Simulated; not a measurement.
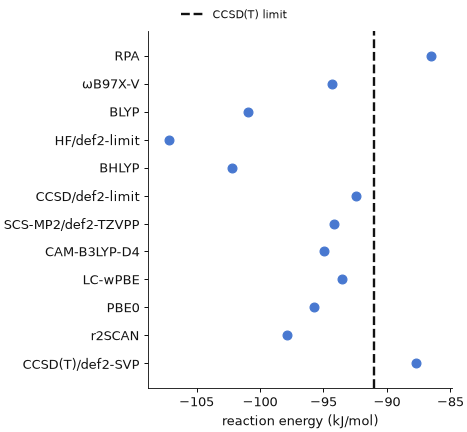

Electronic reaction energy of CH₇FGeSi (F[SiH2][CH2][GeH3]) + HCl (Cl) → SiH₂ClF (F[SiH2]Cl) + CH₆Ge ([CH3][GeH3]) (SMILES in brackets) at several levels (functionals in def2-TZVPP unless a basis is named), isolated molecules at PBE0-D4 triple-zeta geometries, minima by their frequencies, no zero-point or thermal terms. The line is frozen-core CCSD(T) at the basis limit (MP2 extrapolated from triple and quadruple zeta, plus CCSD(T) less MP2 in a smaller set). RPA holds a correlation term that converges slowly with the basis, so part of the distance to the limit is basis error. No dispersion term is added to BLYP, BHLYP, LC-wPBE, PBE0 and r2SCAN. The distance of SCS-MP2/def2-TZVPP and CCSD(T)/def2-SVP to the limit includes basis error.

Q: What do zero-point energy and temperature add?

A: Zero-point change 10.5 kJ/mol; at 298.15 K and 1 bar the CCSD(T) limit plus thermal terms gives an enthalpy of reaction of −83.8 and a free energy of −84.3 kJ/mol (harmonic PBE0-D4 modes, ideal gas).

Q: Give the values.

A:
| level | kJ/mol | less CCSD(T) limit |
| --- | --- | --- |
| RPA | −86.5 | 4.5 |
| ωB97X-V | −94.3 | −3.3 |
| BLYP | −101.0 | −10.0 |
| HF/def2-limit | −107.1 | −16.1 |
| BHLYP | −102.2 | −11.2 |
| CCSD/def2-limit | −92.5 | −1.4 |
| SCS-MP2/def2-TZVPP | −94.2 | −3.2 |
| CAM-B3LYP-D4 | −94.9 | −3.9 |
| LC-wPBE | −93.6 | −2.5 |
| PBE0 | −95.7 | −4.7 |
| r2SCAN | −97.9 | −6.9 |
| CCSD(T)/def2-SVP | −87.7 | 3.3 |
| CCSD(T) limit | −91.0 | 0.0 |

Caveats: no scalar relativity up to krypton; outer-core shells are correlated without core-valence functions, which makes the correlated values less sure; one conformer of each flexible molecule.
